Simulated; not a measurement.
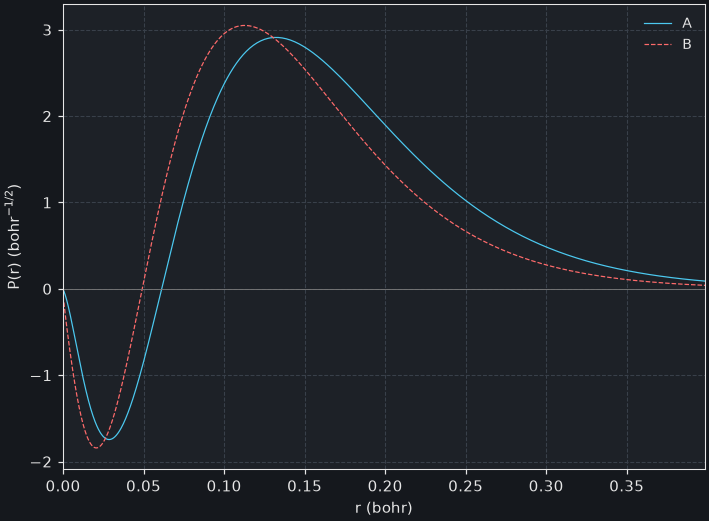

Np⁶²⁺ (Z = 93, 31 electrons) in [Ar] 3d10 4s2 4p1 (open shells shared over both j by 2j + 1) was computed with two values of the speed of light (atomic units): c = 116.481; c = 171.295. Method: Dirac Kohn-Sham, PBE, spin-unpolarised, spherical densities, point nucleus; computed with the in-house radial solver.

The plot shows P(r) = r R(r) of the 3p1/2 orbital in both runs (large components where relativistic).

**Assign A and B.**

A is c = 171.295 (⟨r⟩ = 0.142 bohr, eigenvalue −8403 eV); B is c = 116.481 (⟨r⟩ = 0.122 bohr, eigenvalue −9624 eV). A lower speed of light strengthens relativity, which contracts s and p1/2 orbitals.

Run times: two timed runs behind this needed 0.13 s of wall time each, on one thread (processor not recorded).
